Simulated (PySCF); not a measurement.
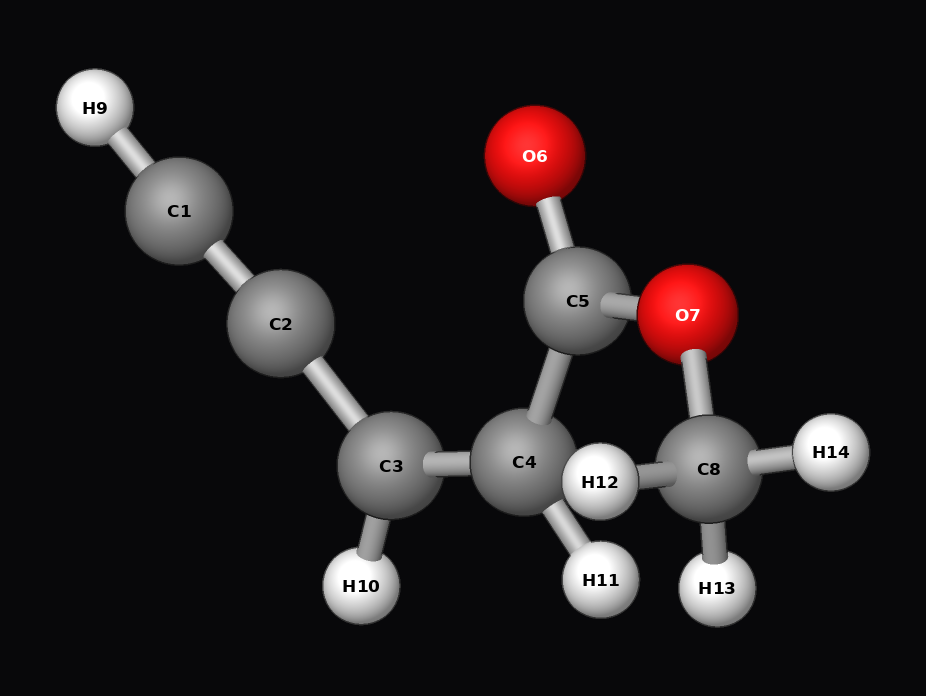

Geometry: an image of a reaction path computed with GFN2-xTB, not a minimum. Level of theory: GIAO PBE0/pcSseg-1 NMR shielding, non-relativistic, gas phase (PySCF 2.14.0). Principal shieldings σ11 ≤ σ22 ≤ σ33, span Ω = σ33 − σ11, skew κ = 3(σiso − σ22)/Ω.

**Which C atom has the most anisotropic shielding?**

C2, with a span of 295 ppm.

Give the shielding tensors of the C atoms.

| atom | σ11 | σ22 | σ33 | σiso | Ω | κ |
| --- | --- | --- | --- | --- | --- | --- |
| C1 | 32.9 | 35.7 | 159.8 | 76.1 | 126.9 | 0.96 |
| C2 | 2.3 | 6.0 | 297.7 | 102.0 | 295.3 | 0.97 |
| C3 | −61.0 | 52.8 | 163.4 | 51.7 | 224.4 | −0.01 |
| C4 | −62.9 | 68.3 | 163.3 | 56.3 | 226.2 | −0.16 |
| C5 | −77.6 | 62.5 | 68.8 | 17.9 | 146.5 | −0.91 |
| C8 | 105.4 | 108.3 | 180.9 | 131.5 | 75.5 | 0.92 |

Shieldings and span in ppm.

Run time: the PBE0/pcSseg-1 NMR shielding run behind this (14 atoms in its input) took 21 s (wall time) on one thread of Arm Neoverse V1, with a peak memory of 0.76 GiB. The host was shared with other jobs.
